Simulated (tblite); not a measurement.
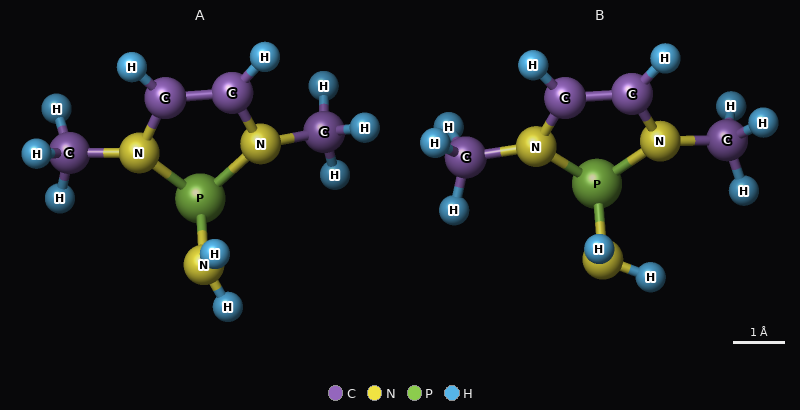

Two geometries of C4H10N3P, drawn at one scale. One is the start of a relaxation, the other its converged end. Style: ball-and-stick. Shown at a tilt.

Theory: GFN2-xTB geometry optimisation, gas phase (tblite 0.8.0). 

Which one is relaxed?

Structure A is the relaxed one. The atom that moves furthest after the best rigid fit is an H atom (0.77 Å). By element the largest moves are H 0.77 Å, N 0.42 Å, P 0.31 Å, C 0.19 Å. Among the contacts that change: N–P 1.656 → 1.729 Å, N–P 1.661 → 1.714 Å, C–N 1.363 → 1.397 Å, C–H 1.096 → 1.074 Å. Among the angles between lasting bonds that change: P–N–H 106.0° → 117.2°, P–N–H 108.1° → 117.2°, C–N–C 128.3° → 120.0°. Groups turn about C–N by about 25°, C–N by about 25°. Over 94 geometry steps the energy falls by 62.2 kJ/mol.

Timing: the GFN2-xTB geometry optimisation behind this (18 atoms in its input) needed 0.62 s (wall time) on one thread of Intel Xeon Platinum 8488C, with a peak memory of 0.18 GiB. The host was shared with other jobs.
